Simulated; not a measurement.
## Run report: C₂H₆Ge, molecular dynamics (part 2 of 2)

C₂H₆Ge, SMILES [CH2]1[CH2][GeH2]1; RKS revPBE/def2-SVP. The geometry comes from this level: PBE0-D4/def2-TZVP.

Geometry of the input (Å):
```
C  -0.2138  -0.4252  -0.8619
C  0.9705  0.1721  -0.1103
Ge -0.6830  0.2231  0.9084
H  -0.5843  0.1291  -1.7170
H  -0.2057  -1.4978  -1.0207
H  1.7434  -0.5148  0.2163
H  1.3647  1.1121  -0.4801
H  -1.4241  1.5481  1.0231
H  -0.8792  -0.7931  2.0251
```

## Trajectory as extended XYZ, continued
```
9
Properties=species:S:1:pos:R:3:forces:R:3 step=11 time_fs=11.0 energy=-58674.84773 temperature=231.0
C    -0.2032   -0.4372   -0.9634    0.0165   0.8680   1.4080
C     0.9855    0.1061   -0.1165   -1.1475  -0.1815  -0.6988
Ge   -0.6819    0.2377    0.9169   -0.1110  -0.1033  -0.5251
H    -0.5455    0.2136   -1.7635   -0.1932   0.1178  -0.5598
H    -0.3029   -1.5207   -1.1329    0.0717   0.0084   0.0043
H     1.7559   -0.6151    0.0635    0.8814  -0.7152   0.6113
H     1.3866    1.0646   -0.4396    0.2022   0.4809  -0.1899
H    -1.2990    1.7078    1.0621    0.2612  -0.9127  -0.0232
H    -1.0258   -0.9465    1.8736    0.0186   0.4377  -0.0268
9
Properties=species:S:1:pos:R:3:forces:R:3 step=12 time_fs=12.0 energy=-58674.83183 temperature=219.1
C    -0.2048   -0.4325   -0.9730    0.1617  -0.2513   1.6780
C     0.9878    0.0977   -0.1206   -0.8633   0.5594  -0.8805
Ge   -0.6823    0.2387    0.9176   -0.0059  -0.1837  -0.6445
H    -0.5368    0.2142   -1.7678   -0.3047   0.3120  -0.8328
H    -0.3051   -1.5471   -1.1401    0.1207   0.9365   0.1058
H     1.7601   -0.6218    0.0700    0.7995  -0.6884   0.5600
H     1.4087    1.0797   -0.4386   -0.1428  -0.2856   0.0464
H    -1.2824    1.7104    1.0596    0.2133  -0.8616  -0.0046
H    -1.0412   -0.9558    1.8578    0.0215   0.4628  -0.0279
9
Properties=species:S:1:pos:R:3:forces:R:3 step=13 time_fs=13.0 energy=-58674.81443 temperature=219.6
C    -0.2054   -0.4279   -0.9819    0.1935  -0.7753   1.6894
C     0.9892    0.0899   -0.1256   -0.2774   0.7527  -0.8629
Ge   -0.6823    0.2397    0.9184    0.1260  -0.2647  -0.7959
H    -0.5333    0.2185   -1.7803   -0.2803   0.2724  -0.7989
H    -0.3043   -1.5641   -1.1447    0.1285   1.4759   0.1416
H     1.7712   -0.6378    0.0818    0.3606  -0.3220   0.3991
H     1.4301    1.0900   -0.4370   -0.3996  -0.8286   0.1991
H    -1.2633    1.7074    1.0565    0.1360  -0.7361   0.0161
H    -1.0570   -0.9588    1.8404    0.0126   0.4257   0.0126
9
Properties=species:S:1:pos:R:3:forces:R:3 step=14 time_fs=14.0 energy=-58674.81492 temperature=190.2
C    -0.2056   -0.4241   -0.9901    0.1675  -0.7059   1.5212
C     0.9902    0.0830   -0.1318    0.3029   0.5709  -0.6775
Ge   -0.6822    0.2406    0.9190    0.2861  -0.3778  -0.9627
H    -0.5318    0.2264   -1.7987   -0.1651   0.0581  -0.5342
H    -0.3001   -1.5657   -1.1455    0.0909   1.5766   0.1097
H     1.7862   -0.6560    0.0964   -0.1805   0.1347   0.1875
H     1.4459    1.0924   -0.4318   -0.5312  -1.0732   0.2461
H    -1.2433    1.6989    1.0525    0.0327  -0.5327   0.0393
H    -1.0733   -0.9566    1.8244   -0.0033   0.3494   0.0707
9
Properties=species:S:1:pos:R:3:forces:R:3 step=15 time_fs=15.0 energy=-58674.83472 temperature=206.8
C    -0.2060   -0.4210   -0.9966    0.1205  -0.1984   1.2303
C     0.9910    0.0767   -0.1386    0.6181   0.2732  -0.4160
Ge   -0.6821    0.2414    0.9194    0.4757  -0.5687  -1.1331
H    -0.5300    0.2349   -1.8220   -0.0054  -0.2402  -0.1299
H    -0.2929   -1.5527   -1.1453    0.0173   1.3003   0.0423
H     1.7981   -0.6687    0.1124   -0.5669   0.4305   0.0003
H     1.4541    1.0848   -0.4237   -0.5330  -1.0236   0.2048
H    -1.2230    1.6843    1.0471   -0.1030  -0.2291   0.0683
H    -1.0891   -0.9518    1.8099   -0.0233   0.2561   0.1330
9
Properties=species:S:1:pos:R:3:forces:R:3 step=16 time_fs=16.0 energy=-58674.85475 temperature=218.4
C    -0.2068   -0.4176   -1.0013    0.0888   0.5888   0.9157
C     0.9921    0.0713   -0.1457    0.6553  -0.1553  -0.0995
Ge   -0.6819    0.2421    0.9198    0.6823  -0.7914  -1.3157
H    -0.5286    0.2403   -1.8483    0.1542  -0.5111   0.3028
H    -0.2827   -1.5283   -1.1470   -0.0812   0.6916  -0.0399
H     1.8031   -0.6774    0.1314   -0.7995   0.5876  -0.1645
H     1.4550    1.0677   -0.4139   -0.3908  -0.6856   0.0924
H    -1.2047    1.6668    1.0396   -0.2566   0.1430   0.0994
H    -1.1038   -0.9432    1.7973   -0.0524   0.1324   0.2094
9
Properties=species:S:1:pos:R:3:forces:R:3 step=17 time_fs=17.0 energy=-58674.84947 temperature=233.9
C    -0.2077   -0.4134   -1.0051    0.1140   1.4966   0.7761
C     0.9930    0.0659   -0.1535    0.4668  -0.6446   0.2381
Ge   -0.6818    0.2427    0.9201    0.8692  -1.0337  -1.4691
H    -0.5248    0.2387   -1.8712    0.2391  -0.6100   0.5707
H    -0.2724   -1.4959   -1.1493   -0.1884  -0.2384  -0.1461
H     1.8006   -0.6820    0.1511   -0.8841   0.6143  -0.2961
H     1.4509    1.0454   -0.4047   -0.1410  -0.1381  -0.0575
H    -1.1904    1.6499    1.0311   -0.4049   0.5260   0.1252
H    -1.1205   -0.9326    1.7902   -0.0708   0.0280   0.2587
9
Properties=species:S:1:pos:R:3:forces:R:3 step=18 time_fs=18.0 energy=-58674.81694 temperature=189.0
C    -0.2084   -0.4081   -1.0084    0.1836   2.2306   0.8172
C     0.9937    0.0607   -0.1616    0.1389  -0.9735   0.5202
Ge   -0.6817    0.2432    0.9201    0.9933  -1.2521  -1.5592
H    -0.5164    0.2293   -1.8891    0.2370  -0.5346   0.6360
H    -0.2624   -1.4660   -1.1502   -0.2825  -1.1935  -0.2510
H     1.7906   -0.6798    0.1698   -0.7992   0.4816  -0.3686
H     1.4469    1.0247   -0.3985    0.1126   0.4181  -0.1894
H    -1.1781    1.6384    1.0235   -0.5208   0.8329   0.1423
H    -1.1398   -0.9238    1.7881   -0.0630  -0.0095   0.2525
9
Properties=species:S:1:pos:R:3:forces:R:3 step=19 time_fs=19.0 energy=-58674.79777 temperature=160.8
C    -0.2090   -0.4011   -1.0106    0.2415   2.3374   0.9061
C     0.9944    0.0561   -0.1690   -0.2591  -0.9608   0.6709
Ge   -0.6816    0.2435    0.9200    1.0222  -1.2743  -1.6064
H    -0.5052    0.2158   -1.9025    0.1831  -0.3575   0.5630
H    -0.2527   -1.4492   -1.1522   -0.3376  -1.6408  -0.2848
H     1.7742   -0.6702    0.1869   -0.5355   0.1792  -0.3570
H     1.4449    1.0101   -0.3972    0.2893   0.8098  -0.2630
H    -1.1698    1.6370    1.0190   -0.5578   0.9317   0.1429
H    -1.1593   -0.9149    1.7892   -0.0461  -0.0245   0.2283
9
Properties=species:S:1:pos:R:3:forces:R:3 step=20 time_fs=20.0 energy=-58674.81448 temperature=191.0
C    -0.2095   -0.3916   -1.0121    0.2793   1.5775   1.0141
C     0.9953    0.0509   -0.1753   -0.6754  -0.4710   0.6363
Ge   -0.6817    0.2435    0.9198    0.9696  -1.0659  -1.6319
H    -0.4920    0.1990   -1.9125    0.0896  -0.0877   0.3542
H    -0.2456   -1.4479   -1.1561   -0.3542  -1.3382  -0.2139
H     1.7532   -0.6562    0.2008   -0.0957  -0.2878  -0.2384
H     1.4460    1.0029   -0.4001    0.3331   0.9051  -0.2555
H    -1.1663    1.6453    1.0166   -0.5122   0.8096   0.1309
H    -1.1761   -0.9050    1.7929   -0.0341  -0.0417   0.2041
9
Properties=species:S:1:pos:R:3:forces:R:3 step=21 time_fs=21.0 energy=-58674.83522 temperature=186.0
C    -0.2094   -0.3805   -1.0139    0.2823   0.2556   1.1039
C     0.9959    0.0452   -0.1814   -0.8843   0.3673   0.4863
Ge   -0.6815    0.2432    0.9193    0.8612  -0.6883  -1.6399
H    -0.4775    0.1826   -1.9214   -0.0172   0.1950   0.0789
H    -0.2414   -1.4603   -1.1608   -0.3496  -0.4901  -0.0766
H     1.7340   -0.6462    0.2106    0.3331  -0.7261  -0.0865
H     1.4518    1.0046   -0.4058    0.2117   0.6261  -0.1602
H    -1.1676    1.6612    1.0138   -0.4061   0.5214   0.1122
H    -1.1891   -0.8954    1.7976   -0.0311  -0.0609   0.1820
9
Properties=species:S:1:pos:R:3:forces:R:3 step=22 time_fs=22.0 energy=-58674.82741 temperature=178.5
C    -0.2090   -0.3702   -1.0159    0.2182  -0.9957   1.1033
C     0.9955    0.0396   -0.1875   -0.7850   1.1935   0.3668
Ge   -0.6808    0.2426    0.9183    0.7083  -0.2314  -1.6200
H    -0.4639    0.1695   -1.9318   -0.0953   0.3901  -0.1224
H    -0.2414   -1.4785   -1.1653   -0.3325   0.4025   0.0564
H     1.7200   -0.6449    0.2166    0.5753  -0.9491  -0.0073
H     1.4588    1.0137   -0.4132    0.0032   0.1233  -0.0186
H    -1.1730    1.6820    1.0125   -0.2647   0.1416   0.0871
H    -1.2010   -0.8857    1.8036   -0.0275  -0.0748   0.1547
9
Properties=species:S:1:pos:R:3:forces:R:3 step=23 time_fs=23.0 energy=-58674.79511 temperature=144.2
C    -0.2088   -0.3616   -1.0173    0.0831  -1.8375   0.9896
C     0.9943    0.0350   -0.1933   -0.5000   1.6712   0.3770
Ge   -0.6801    0.2418    0.9171    0.5393   0.1695  -1.5622
H    -0.4528    0.1581   -1.9444   -0.1295   0.4916  -0.1888
H    -0.2480   -1.4929   -1.1694   -0.2945   1.0175   0.1589
H     1.7108   -0.6509    0.2223    0.6008  -0.9453  -0.0365
H     1.4655    1.0216   -0.4213   -0.1655  -0.2971   0.1007
H    -1.1806    1.7023    1.0141   -0.1301  -0.2065   0.0585
H    -1.2167   -0.8755    1.8116   -0.0036  -0.0635   0.1028
9
Properties=species:S:1:pos:R:3:forces:R:3 step=24 time_fs=24.0 energy=-58674.76868 temperature=128.1
C    -0.2082   -0.3554   -1.0179   -0.1200  -2.2236   0.7453
C     0.9922    0.0320   -0.1982    0.0067   1.7178   0.5683
Ge   -0.6796    0.2409    0.9156    0.3687   0.4752  -1.4659
H    -0.4420    0.1512   -1.9572   -0.1319   0.5003  -0.1151
H    -0.2595   -1.4990   -1.1732   -0.2378   1.3147   0.2261
H     1.7076   -0.6645    0.2277    0.3782  -0.6893  -0.1966
H     1.4738    1.0253   -0.4289   -0.2906  -0.5838   0.1842
H    -1.1897    1.7190    1.0184   -0.0161  -0.4806   0.0262
H    -1.2361   -0.8642    1.8221    0.0429  -0.0306   0.0274
9
Properties=species:S:1:pos:R:3:forces:R:3 step=25 time_fs=25.0 energy=-58674.75914 temperature=113.1
C    -0.2071   -0.3518   -1.0180   -0.3580  -2.1669   0.3726
C     0.9890    0.0306   -0.2019    0.6366   1.4466   0.8735
Ge   -0.6788    0.2400    0.9140    0.1997   0.6680  -1.3336
H    -0.4306    0.1517   -1.9700   -0.1107   0.4091   0.1040
H    -0.2720   -1.4946   -1.1765   -0.1840   1.3111   0.2511
H     1.7097   -0.6849    0.2297    0.0044  -0.2530  -0.4330
H     1.4797    1.0271   -0.4346   -0.3671  -0.7652   0.2388
H    -1.1982    1.7310    1.0248    0.0724  -0.6721  -0.0070
H    -1.2558   -0.8536    1.8343    0.1068   0.0224  -0.0665
9
Properties=species:S:1:pos:R:3:forces:R:3 step=26 time_fs=26.0 energy=-58674.76940 temperature=121.5
C    -0.2066   -0.3505   -1.0183   -0.5323  -1.6654   0.0515
C     0.9859    0.0303   -0.2042    1.1138   0.9827   1.1472
Ge   -0.6779    0.2392    0.9123    0.0733   0.7640  -1.2178
H    -0.4186    0.1578   -1.9803   -0.0978   0.2895   0.3451
H    -0.2849   -1.4767   -1.1782   -0.1568   0.9306   0.2186
H     1.7139   -0.7085    0.2248   -0.3402   0.1831  -0.6247
H     1.4803    1.0241   -0.4396   -0.3535  -0.7776   0.2582
H    -1.2057    1.7354    1.0327    0.1299  -0.7604  -0.0370
H    -1.2729   -0.8427    1.8450    0.1636   0.0534  -0.1410
9
Properties=species:S:1:pos:R:3:forces:R:3 step=27 time_fs=27.0 energy=-58674.79142 temperature=156.1
C    -0.2066   -0.3511   -1.0194   -0.5826  -0.7236  -0.0589
C     0.9833    0.0300   -0.2045    1.2971   0.4258   1.3140
Ge   -0.6771    0.2384    0.9105    0.0066   0.7978  -1.1468
H    -0.4048    0.1677   -1.9851   -0.1195   0.1983   0.4897
H    -0.2973   -1.4471   -1.1759   -0.1786   0.1122   0.1050
H     1.7161   -0.7302    0.2112   -0.5410   0.4702  -0.6883
H     1.4786    1.0123   -0.4432   -0.2418  -0.5650   0.2266
H    -1.2134    1.7320    1.0415    0.1624  -0.7547  -0.0629
H    -1.2842   -0.8296    1.8550    0.1974   0.0391  -0.1782
9
Properties=species:S:1:pos:R:3:forces:R:3 step=28 time_fs=28.0 energy=-58674.79813 temperature=154.7
C    -0.2070   -0.3524   -1.0205   -0.5250   0.4692   0.0017
C     0.9812    0.0302   -0.2036    1.2162  -0.2276   1.4090
Ge   -0.6767    0.2378    0.9087   -0.0109   0.7409  -1.0979
H    -0.3905    0.1801   -1.9837   -0.1733   0.1416   0.5252
H    -0.3090   -1.4157   -1.1722   -0.2440  -0.9534  -0.0554
H     1.7154   -0.7481    0.1888   -0.6101   0.6088  -0.6345
H     1.4763    0.9935   -0.4431   -0.0382  -0.1333   0.1301
H    -1.2193    1.7213    1.0500    0.1636  -0.6549  -0.0809
H    -1.2930   -0.8168    1.8631    0.2216   0.0087  -0.1974
9
Properties=species:S:1:pos:R:3:forces:R:3 step=29 time_fs=29.0 energy=-58674.79343 temperature=164.3
C    -0.2080   -0.3536   -1.0209   -0.4226   1.3640   0.1565
C     0.9797    0.0307   -0.2022    0.9122  -0.8242   1.4286
Ge   -0.6767    0.2369    0.9067    0.0158   0.5720  -1.0631
H    -0.3745    0.1934   -1.9753   -0.2645   0.1427   0.4271
H    -0.3204   -1.3951   -1.1722   -0.2975  -1.7383  -0.1801
H     1.7091   -0.7596    0.1597   -0.5169   0.5711  -0.4725
H     1.4743    0.9739   -0.4408    0.2039   0.3873  -0.0029
H    -1.2252    1.7019    1.0569    0.1267  -0.4449  -0.0877
H    -1.3024   -0.8054    1.8682    0.2429  -0.0298  -0.2059
9
Properties=species:S:1:pos:R:3:forces:R:3 step=30 time_fs=30.0 energy=-58674.80441 temperature=180.0
C    -0.2098   -0.3541   -1.0211   -0.3466   1.4608   0.3805
C     0.9786    0.0305   -0.1999    0.4486  -1.1465   1.3376
Ge   -0.6771    0.2360    0.9047    0.0830   0.2857  -1.0384
H    -0.3570    0.2052   -1.9613   -0.3884   0.2277   0.1685
H    -0.3352   -1.3921   -1.1750   -0.2738  -1.7865  -0.2077
H     1.6971   -0.7638    0.1270   -0.2394   0.3203  -0.2212
H     1.4739    0.9576   -0.4383    0.4030   0.8276  -0.1245
H    -1.2309    1.6751    1.0632    0.0487  -0.1200  -0.0807
H    -1.3122   -0.7955    1.8716    0.2648  -0.0691  -0.2142
```

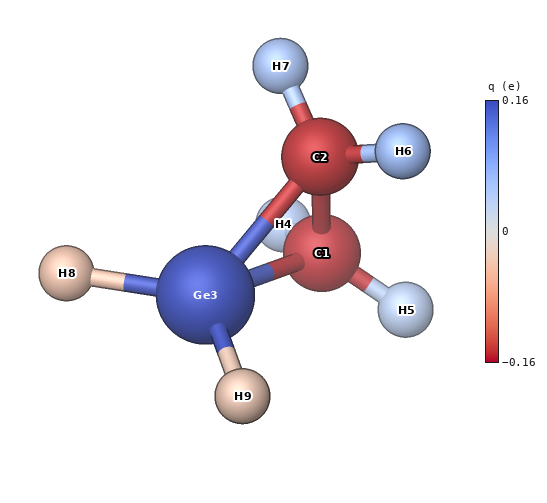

Figure 1. Mulliken charges, as the colour of each atom (ball-and-stick view, seen at a tilt; atoms are numbered from 1 in the order of the input). By element: C −0.15, Ge +0.16 and H −0.04 to +0.06 e.

## Results in brief

| quantity | value |
| --- | --- |
| outcome | finished |
| mean temperature over the second half | 170 K |
| trajectory | 30 steps, 30 fs |
| ensemble | nvt_langevin |
| temperature in the input | 300 K |
| time step | 1 fs |
| potential energy (last step) | −58674.8045 eV |
| SCF solution under orbital rotations (last step) | stable |
| largest force (length of the vector) (last step) | 1.819 eV/Å |
| dipole moment (last step) | 0.46 D |
| wall time | 42 s (CPU time 81 s) |
| peak memory | 0.38 GiB |

## Remarks

So short a trajectory is not equilibrated. The logged temperature at the start can lie below the typed one, since it is counted over all degrees of freedom. The mean temperature stays far from the 300 K of the thermostat over the second half: the run isn't equilibrated.

Hardware used: 2 threads of Arm Neoverse V1. The host was shared, and the program was a development build.
